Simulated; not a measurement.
## Run report: SiH₄O, molecular dynamics (part 1 of 3)

- system: SiH₄O
- method: RHF/def2-mTZVP

One setting was made poor on purpose. It belongs to a series of runs on one base structure; here: dynamics from the start. Figures and captions count atoms from 1; the log counts them from 0 in places.

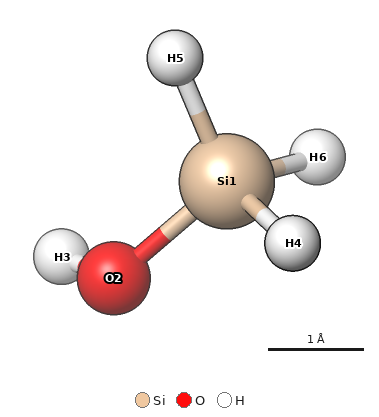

Figure 1. The input geometry (ball-and-stick view, seen at a tilt; atoms are numbered from 1 in the order of the input).

Key numbers

- outcome: finished
- mean temperature over the second half: 2987 K
- trajectory: 250 steps, 125 fs
- ensemble: nvt_nose_hoover
- temperature in the input: 3000.0 K
- time step: 0.5 fs
- potential energy (last step): −9961.7748 eV
- mean-field energy (last step): −9961.7748 eV
- largest force (length of the vector) (last step): 5.334 eV/Å
- hardware: 1 thread of Intel Xeon (Granite Rapids), 192 GiB of memory available, shared host
- wall time: 81 s
- peak memory: 0.1 GiB

Notes

A deliberately poor setting: thermostat time. So short a trajectory is not equilibrated.

Input file
```yaml
crystal:
  periodic: [false, false, false]
  atoms:
    - { symbol: Si, position_ang: [-0.021688, -0.023906, -0.000956] }
    - { symbol: O, position_ang: [-0.024735, -0.096053, 1.635059] }
    - { symbol: H, position_ang: [-0.843193, -0.155893, 2.100704] }
    - { symbol: H, position_ang: [1.386108, 0.018123, -0.416722] }
    - { symbol: H, position_ang: [-0.721614, 1.180414, -0.488607] }
    - { symbol: H, position_ang: [-0.682979, -1.204085, -0.590978] }
basis:
  gaussian: { orbitals: def2-mTZVP }
hamiltonian:
  xc: hf
md:
  timestep: 0.5
  n_steps: 250
  ensemble: nvt_nose_hoover
  temperature: 3000.0
  initial_velocities: maxwell_boltzmann
  seed: 730012
  nose_hoover: { tau: 1.0, chain_length: 1 }
```

Command:
```bash
dft run input.yaml --threads 1 --pin off --max-ram 2048MiB --backend cpu --events-out ev --progress --plain --runs-dir out
```

Log
```
Engine: dft, x86_64-unknown-linux-gnu
Functional definition: HF
  exchange = exact_x
  correlation = 0
594 factors; integrals over basis functions are off by at most 6.8e-4 eV
mean field evaluation 1: about -9962.1726 eV, gradient 3.5e1 eV
mean field evaluation 2: about -9962.1726 eV, gradient 3.5e1 eV
mean field evaluation 4: about -9964.4256 eV, gradient 2.2e0 eV
mean field evaluation 8: about -9964.4447 eV, gradient 2.9e-4 eV
mean field -9964.44473382 eV, -366.1865898247 hartree, gradient 7.3e-6 eV, S^2 0.000000; 0 other end points of the search recorded, 0 dependent functions left out
the calculation of the forces begins
reference -9964.44473382 eV, -366.1865898247 hartree; 13, 13 occupied and 45, 45 virtual orbitals, 594 factors
md step     0: t =     0.00 fs  T =  3000.0 K  F+E_penalty+E_count = -9964.44473382 eV  E_kin = 1.551120 eV  conserved = -9962.89361383 eV  (26 SCF iters)
these checks for a lower state are left out or cut short: starts, cluster_reference, orbital_swaps, neighbouring_geometries, increment
594 factors; integrals over basis functions are off by at most 6.8e-4 eV
mean field evaluation 16: about -9964.3215 eV, gradient 2.2e-5 eV
mean field -9964.32150309 eV, -366.1820611788 hartree, gradient 2.2e-5 eV, S^2 0.000000; 0 other end points of the search recorded, 0 dependent functions left out
the calculation of the forces begins
reference -9964.32150309 eV, -366.1820611788 hartree; 13, 13 occupied and 45, 45 virtual orbitals, 594 factors
md step     1: t =     0.50 fs  T =  2773.9 K  F+E_penalty+E_count = -9964.32150309 eV  E_kin = 1.434238 eV  conserved = -9962.89434286 eV  (20 SCF iters)
[... from here on the SCF iterations and repeated set-up lines of each step are left out, up to the last step ...]
md step     2: t =     1.00 fs  T =  2291.9 K  F+E_penalty+E_count = -9963.99544425 eV  E_kin = 1.184995 eV  conserved = -9962.87825295 eV  (21 SCF iters)
md step     3: t =     1.50 fs  T =  2110.9 K  F+E_penalty+E_count = -9963.70164631 eV  E_kin = 1.091396 eV  conserved = -9962.85775635 eV  (21 SCF iters)
md step     4: t =     2.00 fs  T =  2841.6 K  F+E_penalty+E_count = -9963.71477953 eV  E_kin = 1.469205 eV  conserved = -9962.86544698 eV  (20 SCF iters)
md step     5: t =     2.50 fs  T =  4341.9 K  F+E_penalty+E_count = -9963.95631910 eV  E_kin = 2.244942 eV  conserved = -9962.88892304 eV  (22 SCF iters)
md step     6: t =     3.00 fs  T =  4938.1 K  F+E_penalty+E_count = -9964.03699589 eV  E_kin = 2.553219 eV  conserved = -9962.89061727 eV  (20 SCF iters)
md step     7: t =     3.50 fs  T =  3726.7 K  F+E_penalty+E_count = -9963.82891197 eV  E_kin = 1.926879 eV  conserved = -9962.88054661 eV  (22 SCF iters)
md step     8: t =     4.00 fs  T =  2227.5 K  F+E_penalty+E_count = -9963.51749337 eV  E_kin = 1.151688 eV  conserved = -9962.87357513 eV  (22 SCF iters)
md step     9: t =     4.50 fs  T =  1348.7 K  F+E_penalty+E_count = -9963.24090879 eV  E_kin = 0.697339 eV  conserved = -9962.87008028 eV  (22 SCF iters)
md step    10: t =     5.00 fs  T =  1024.3 K  F+E_penalty+E_count = -9963.03230833 eV  E_kin = 0.529621 eV  conserved = -9962.86839825 eV  (23 SCF iters)
md step    11: t =     5.50 fs  T =  1175.8 K  F+E_penalty+E_count = -9962.88926304 eV  E_kin = 0.607961 eV  conserved = -9962.86771759 eV  (23 SCF iters)
md step    12: t =     6.00 fs  T =  2113.4 K  F+E_penalty+E_count = -9962.80701606 eV  E_kin = 1.092719 eV  conserved = -9962.86782219 eV  (22 SCF iters)
md step    13: t =     6.50 fs  T =  4681.6 K  F+E_penalty+E_count = -9962.77804590 eV  E_kin = 2.420552 eV  conserved = -9962.86901016 eV  (22 SCF iters)
md step    14: t =     7.00 fs  T =  7805.8 K  F+E_penalty+E_count = -9962.75427960 eV  E_kin = 4.035926 eV  conserved = -9962.87223232 eV  (23 SCF iters)
md step    15: t =     7.50 fs  T =  6178.8 K  F+E_penalty+E_count = -9962.63929730 eV  E_kin = 3.194681 eV  conserved = -9962.87650996 eV  (23 SCF iters)
md step    16: t =     8.00 fs  T =  2789.5 K  F+E_penalty+E_count = -9962.45115489 eV  E_kin = 1.442302 eV  conserved = -9962.87789372 eV  (22 SCF iters)
md step    17: t =     8.50 fs  T =  1146.0 K  F+E_penalty+E_count = -9962.27848372 eV  E_kin = 0.592553 eV  conserved = -9962.87656521 eV  (22 SCF iters)
md step    18: t =     9.00 fs  T =   568.8 K  F+E_penalty+E_count = -9962.15797071 eV  E_kin = 0.294076 eV  conserved = -9962.87447321 eV  (22 SCF iters)
md step    19: t =     9.50 fs  T =   449.6 K  F+E_penalty+E_count = -9962.09963224 eV  E_kin = 0.232460 eV  conserved = -9962.87310956 eV  (21 SCF iters)
md step    20: t =    10.00 fs  T =   712.4 K  F+E_penalty+E_count = -9962.11305085 eV  E_kin = 0.368327 eV  conserved = -9962.87342631 eV  (21 SCF iters)
md step    21: t =    10.50 fs  T =  1845.8 K  F+E_penalty+E_count = -9962.21216095 eV  E_kin = 0.954337 eV  conserved = -9962.87573637 eV  (22 SCF iters)
md step    22: t =    11.00 fs  T =  5293.5 K  F+E_penalty+E_count = -9962.39484716 eV  E_kin = 2.736971 eV  conserved = -9962.87895569 eV  (22 SCF iters)
md step    23: t =    11.50 fs  T =  9469.9 K  F+E_penalty+E_count = -9962.55947438 eV  E_kin = 4.896329 eV  conserved = -9962.87950636 eV  (25 SCF iters)
md step    24: t =    12.00 fs  T =  6288.6 K  F+E_penalty+E_count = -9962.55750618 eV  E_kin = 3.251436 eV  conserved = -9962.87693085 eV  (23 SCF iters)
md step    25: t =    12.50 fs  T =  2349.4 K  F+E_penalty+E_count = -9962.49851624 eV  E_kin = 1.214732 eV  conserved = -9962.87539742 eV  (22 SCF iters)
md step    26: t =    13.00 fs  T =   963.9 K  F+E_penalty+E_count = -9962.49366206 eV  E_kin = 0.498370 eV  conserved = -9962.87486380 eV  (22 SCF iters)
md step    27: t =    13.50 fs  T =   645.7 K  F+E_penalty+E_count = -9962.55628769 eV  E_kin = 0.333848 eV  conserved = -9962.87505142 eV  (22 SCF iters)
md step    28: t =    14.00 fs  T =   779.3 K  F+E_penalty+E_count = -9962.68515900 eV  E_kin = 0.402942 eV  conserved = -9962.87605620 eV  (22 SCF iters)
md step    29: t =    14.50 fs  T =  1376.2 K  F+E_penalty+E_count = -9962.88464469 eV  E_kin = 0.711529 eV  conserved = -9962.87843351 eV  (22 SCF iters)
md step    30: t =    15.00 fs  T =  2786.5 K  F+E_penalty+E_count = -9963.14673258 eV  E_kin = 1.440725 eV  conserved = -9962.88371261 eV  (22 SCF iters)
md step    31: t =    15.50 fs  T =  4988.7 K  F+E_penalty+E_count = -9963.37344630 eV  E_kin = 2.579352 eV  conserved = -9962.89416294 eV  (21 SCF iters)
md step    32: t =    16.00 fs  T =  5719.0 K  F+E_penalty+E_count = -9963.29176696 eV  E_kin = 2.956958 eV  conserved = -9962.89814531 eV  (22 SCF iters)
md step    33: t =    16.50 fs  T =  3879.4 K  F+E_penalty+E_count = -9962.88798668 eV  E_kin = 2.005826 eV  conserved = -9962.86157655 eV  (22 SCF iters)
md step    34: t =    17.00 fs  T =  2486.2 K  F+E_penalty+E_count = -9962.79754645 eV  E_kin = 1.285464 eV  conserved = -9962.84162915 eV  (22 SCF iters)
md step    35: t =    17.50 fs  T =  2418.3 K  F+E_penalty+E_count = -9963.22654781 eV  E_kin = 1.250373 eV  conserved = -9962.87572701 eV  (22 SCF iters)
md step    36: t =    18.00 fs  T =  2671.6 K  F+E_penalty+E_count = -9963.71189268 eV  E_kin = 1.381321 eV  conserved = -9962.90141598 eV  (21 SCF iters)
md step    37: t =    18.50 fs  T =  2602.4 K  F+E_penalty+E_count = -9963.93505489 eV  E_kin = 1.345548 eV  conserved = -9962.90257001 eV  (22 SCF iters)
md step    38: t =    19.00 fs  T =  2287.5 K  F+E_penalty+E_count = -9963.91355103 eV  E_kin = 1.182735 eV  conserved = -9962.89541047 eV  (22 SCF iters)
md step    39: t =    19.50 fs  T =  2016.9 K  F+E_penalty+E_count = -9963.76691718 eV  E_kin = 1.042834 eV  conserved = -9962.88877737 eV  (22 SCF iters)
md step    40: t =    20.00 fs  T =  1987.7 K  F+E_penalty+E_count = -9963.58187225 eV  E_kin = 1.027728 eV  conserved = -9962.88422015 eV  (22 SCF iters)
md step    41: t =    20.50 fs  T =  2343.8 K  F+E_penalty+E_count = -9963.40206074 eV  E_kin = 1.211833 eV  conserved = -9962.88132623 eV  (22 SCF iters)
md step    42: t =    21.00 fs  T =  3227.4 K  F+E_penalty+E_count = -9963.24912632 eV  E_kin = 1.668683 eV  conserved = -9962.87955062 eV  (22 SCF iters)
md step    43: t =    21.50 fs  T =  4476.4 K  F+E_penalty+E_count = -9963.13904631 eV  E_kin = 2.314488 eV  conserved = -9962.87851187 eV  (22 SCF iters)
md step    44: t =    22.00 fs  T =  5067.7 K  F+E_penalty+E_count = -9963.08860399 eV  E_kin = 2.620221 eV  conserved = -9962.87803685 eV  (22 SCF iters)
md step    45: t =    22.50 fs  T =  4264.0 K  F+E_penalty+E_count = -9963.10946191 eV  E_kin = 2.204633 eV  conserved = -9962.87828724 eV  (22 SCF iters)
md step    46: t =    23.00 fs  T =  3030.2 K  F+E_penalty+E_count = -9963.19664226 eV  E_kin = 1.566738 eV  conserved = -9962.87959904 eV  (27 SCF iters)
md step    47: t =    23.50 fs  T =  2240.4 K  F+E_penalty+E_count = -9963.33060010 eV  E_kin = 1.158374 eV  conserved = -9962.88223449 eV  (22 SCF iters)
md step    48: t =    24.00 fs  T =  1947.7 K  F+E_penalty+E_count = -9963.48488179 eV  E_kin = 1.007056 eV  conserved = -9962.88644069 eV  (22 SCF iters)
md step    49: t =    24.50 fs  T =  1988.4 K  F+E_penalty+E_count = -9963.62177624 eV  E_kin = 1.028089 eV  conserved = -9962.89229447 eV  (22 SCF iters)
md step    50: t =    25.00 fs  T =  2205.3 K  F+E_penalty+E_count = -9963.67816497 eV  E_kin = 1.140233 eV  conserved = -9962.89854783 eV  (22 SCF iters)
md step    51: t =    25.50 fs  T =  2420.0 K  F+E_penalty+E_count = -9963.56347686 eV  E_kin = 1.251224 eV  conserved = -9962.89931850 eV  (22 SCF iters)
md step    52: t =    26.00 fs  T =  2527.2 K  F+E_penalty+E_count = -9963.23223935 eV  E_kin = 1.306689 eV  conserved = -9962.88209203 eV  (21 SCF iters)
md step    53: t =    26.50 fs  T =  2884.7 K  F+E_penalty+E_count = -9962.87693709 eV  E_kin = 1.491480 eV  conserved = -9962.85040378 eV  (21 SCF iters)
md step    54: t =    27.00 fs  T =  4242.4 K  F+E_penalty+E_count = -9962.92241777 eV  E_kin = 2.193509 eV  conserved = -9962.85605416 eV  (21 SCF iters)
md step    55: t =    27.50 fs  T =  5688.5 K  F+E_penalty+E_count = -9963.34104436 eV  E_kin = 2.941174 eV  conserved = -9962.89442866 eV  (20 SCF iters)
md step    56: t =    28.00 fs  T =  4722.5 K  F+E_penalty+E_count = -9963.55221176 eV  E_kin = 2.441709 eV  conserved = -9962.90234514 eV  (21 SCF iters)
md step    57: t =    28.50 fs  T =  2656.9 K  F+E_penalty+E_count = -9963.45594115 eV  E_kin = 1.373741 eV  conserved = -9962.89596700 eV  (21 SCF iters)
md step    58: t =    29.00 fs  T =  1381.8 K  F+E_penalty+E_count = -9963.28200821 eV  E_kin = 0.714466 eV  conserved = -9962.89074435 eV  (21 SCF iters)
md step    59: t =    29.50 fs  T =   872.3 K  F+E_penalty+E_count = -9963.14793246 eV  E_kin = 0.451008 eV  conserved = -9962.88772315 eV  (23 SCF iters)
md step    60: t =    30.00 fs  T =   859.6 K  F+E_penalty+E_count = -9963.08589002 eV  E_kin = 0.444447 eV  conserved = -9962.88629020 eV  (22 SCF iters)
md step    61: t =    30.50 fs  T =  1450.1 K  F+E_penalty+E_count = -9963.11273735 eV  E_kin = 0.749766 eV  conserved = -9962.88622564 eV  (22 SCF iters)
md step    62: t =    31.00 fs  T =  3348.0 K  F+E_penalty+E_count = -9963.25174347 eV  E_kin = 1.731059 eV  conserved = -9962.88780358 eV  (22 SCF iters)
md step    63: t =    31.50 fs  T =  6905.0 K  F+E_penalty+E_count = -9963.50145861 eV  E_kin = 3.570171 eV  conserved = -9962.89169151 eV  (22 SCF iters)
md step    64: t =    32.00 fs  T =  7468.8 K  F+E_penalty+E_count = -9963.73282702 eV  E_kin = 3.861652 eV  conserved = -9962.89695520 eV  (22 SCF iters)
md step    65: t =    32.50 fs  T =  3961.0 K  F+E_penalty+E_count = -9963.80086593 eV  E_kin = 2.047974 eV  conserved = -9962.89899399 eV  (22 SCF iters)
md step    66: t =    33.00 fs  T =  1678.4 K  F+E_penalty+E_count = -9963.77258529 eV  E_kin = 0.867806 eV  conserved = -9962.89774535 eV  (21 SCF iters)
md step    67: t =    33.50 fs  T =   838.9 K  F+E_penalty+E_count = -9963.73793087 eV  E_kin = 0.433744 eV  conserved = -9962.89621600 eV  (20 SCF iters)
md step    68: t =    34.00 fs  T =   613.6 K  F+E_penalty+E_count = -9963.72797986 eV  E_kin = 0.317255 eV  conserved = -9962.89591421 eV  (21 SCF iters)
md step    69: t =    34.50 fs  T =   716.6 K  F+E_penalty+E_count = -9963.74447813 eV  E_kin = 0.370502 eV  conserved = -9962.89690281 eV  (20 SCF iters)
md step    70: t =    35.00 fs  T =  1234.8 K  F+E_penalty+E_count = -9963.77454380 eV  E_kin = 0.638431 eV  conserved = -9962.89833723 eV  (20 SCF iters)
md step    71: t =    35.50 fs  T =  2686.2 K  F+E_penalty+E_count = -9963.78621513 eV  E_kin = 1.388886 eV  conserved = -9962.89858601 eV  (21 SCF iters)
md step    72: t =    36.00 fs  T =  5737.6 K  F+E_penalty+E_count = -9963.71105539 eV  E_kin = 2.966576 eV  conserved = -9962.89549760 eV  (27 SCF iters)
md step    73: t =    36.50 fs  T =  7655.9 K  F+E_penalty+E_count = -9963.47345103 eV  E_kin = 3.958385 eV  conserved = -9962.88917616 eV  (22 SCF iters)
md step    74: t =    37.00 fs  T =  4937.2 K  F+E_penalty+E_count = -9963.16155721 eV  E_kin = 2.552743 eV  conserved = -9962.88439667 eV  (22 SCF iters)
md step    75: t =    37.50 fs  T =  2218.7 K  F+E_penalty+E_count = -9962.94672097 eV  E_kin = 1.147163 eV  conserved = -9962.88245873 eV  (22 SCF iters)
md step    76: t =    38.00 fs  T =  1127.3 K  F+E_penalty+E_count = -9962.86167005 eV  E_kin = 0.582880 eV  conserved = -9962.88213595 eV  (23 SCF iters)
md step    77: t =    38.50 fs  T =   890.8 K  F+E_penalty+E_count = -9962.88004018 eV  E_kin = 0.460599 eV  conserved = -9962.88295593 eV  (22 SCF iters)
md step    78: t =    39.00 fs  T =  1165.8 K  F+E_penalty+E_count = -9962.98154609 eV  E_kin = 0.602778 eV  conserved = -9962.88515382 eV  (22 SCF iters)
md step    79: t =    39.50 fs  T =  2069.7 K  F+E_penalty+E_count = -9963.14568356 eV  E_kin = 1.070122 eV  conserved = -9962.88982076 eV  (22 SCF iters)
md step    80: t =    40.00 fs  T =  3806.2 K  F+E_penalty+E_count = -9963.29303575 eV  E_kin = 1.967957 eV  conserved = -9962.89923425 eV  (22 SCF iters)
md step    81: t =    40.50 fs  T =  5285.7 K  F+E_penalty+E_count = -9963.16622857 eV  E_kin = 2.732939 eV  conserved = -9962.90950769 eV  (22 SCF iters)
md step    82: t =    41.00 fs  T =  4361.8 K  F+E_penalty+E_count = -9962.51573393 eV  E_kin = 2.255223 eV  conserved = -9962.87939480 eV  (22 SCF iters)
md step    83: t =    41.50 fs  T =  2725.7 K  F+E_penalty+E_count = -9961.91686731 eV  E_kin = 1.409281 eV  conserved = -9962.82231465 eV  (20 SCF iters)
md step    84: t =    42.00 fs  T =  2633.8 K  F+E_penalty+E_count = -9962.11895242 eV  E_kin = 1.361762 eV  conserved = -9962.85578723 eV  (22 SCF iters)
md step    85: t =    42.50 fs  T =  3284.5 K  F+E_penalty+E_count = -9962.67363886 eV  E_kin = 1.698194 eV  conserved = -9962.90302422 eV  (21 SCF iters)
md step    86: t =    43.00 fs  T =  3252.9 K  F+E_penalty+E_count = -9962.90653946 eV  E_kin = 1.681875 eV  conserved = -9962.90396293 eV  (21 SCF iters)
md step    87: t =    43.50 fs  T =  2530.2 K  F+E_penalty+E_count = -9962.77878385 eV  E_kin = 1.308228 eV  conserved = -9962.89110120 eV  (22 SCF iters)
md step    88: t =    44.00 fs  T =  1808.1 K  F+E_penalty+E_count = -9962.50476189 eV  E_kin = 0.934854 eV  conserved = -9962.88156766 eV  (22 SCF iters)
md step    89: t =    44.50 fs  T =  1417.1 K  F+E_penalty+E_count = -9962.22077666 eV  E_kin = 0.732693 eV  conserved = -9962.87599137 eV  (22 SCF iters)
md step    90: t =    45.00 fs  T =  1449.6 K  F+E_penalty+E_count = -9961.97613795 eV  E_kin = 0.749503 eV  conserved = -9962.87275699 eV  (22 SCF iters)
md step    91: t =    45.50 fs  T =  2154.0 K  F+E_penalty+E_count = -9961.78790140 eV  E_kin = 1.113724 eV  conserved = -9962.87089999 eV  (24 SCF iters)
md step    92: t =    46.00 fs  T =  4135.5 K  F+E_penalty+E_count = -9961.67362622 eV  E_kin = 2.138196 eV  conserved = -9962.87007201 eV  (24 SCF iters)
md step    93: t =    46.50 fs  T =  6919.4 K  F+E_penalty+E_count = -9961.66083256 eV  E_kin = 3.577601 eV  conserved = -9962.87026010 eV  (25 SCF iters)
md step    94: t =    47.00 fs  T =  6510.7 K  F+E_penalty+E_count = -9961.75730618 eV  E_kin = 3.366318 eV  conserved = -9962.87111240 eV  (24 SCF iters)
md step    95: t =    47.50 fs  T =  3666.2 K  F+E_penalty+E_count = -9961.92460133 eV  E_kin = 1.895579 eV  conserved = -9962.87191680 eV  (24 SCF iters)
md step    96: t =    48.00 fs  T =  1970.3 K  F+E_penalty+E_count = -9962.13169577 eV  E_kin = 1.018707 eV  conserved = -9962.87272644 eV  (23 SCF iters)
md step    97: t =    48.50 fs  T =  1416.8 K  F+E_penalty+E_count = -9962.37492111 eV  E_kin = 0.732527 eV  conserved = -9962.87388659 eV  (28 SCF iters)
md step    98: t =    49.00 fs  T =  1459.9 K  F+E_penalty+E_count = -9962.66184801 eV  E_kin = 0.754819 eV  conserved = -9962.87588022 eV  (22 SCF iters)
md step    99: t =    49.50 fs  T =  1926.2 K  F+E_penalty+E_count = -9962.99782451 eV  E_kin = 0.995905 eV  conserved = -9962.87968923 eV  (22 SCF iters)
md step   100: t =    50.00 fs  T =  2762.8 K  F+E_penalty+E_count = -9963.36151018 eV  E_kin = 1.428463 eV  conserved = -9962.88738717 eV  (22 SCF iters)
md step   101: t =    50.50 fs  T =  3610.3 K  F+E_penalty+E_count = -9963.65122504 eV  E_kin = 1.866682 eV  conserved = -9962.90153336 eV  (22 SCF iters)
md step   102: t =    51.00 fs  T =  3637.6 K  F+E_penalty+E_count = -9963.65287795 eV  E_kin = 1.880808 eV  conserved = -9962.91533655 eV  (22 SCF iters)
md step   103: t =    51.50 fs  T =  2667.3 K  F+E_penalty+E_count = -9963.25056041 eV  E_kin = 1.379122 eV  conserved = -9962.89791669 eV  (22 SCF iters)
```
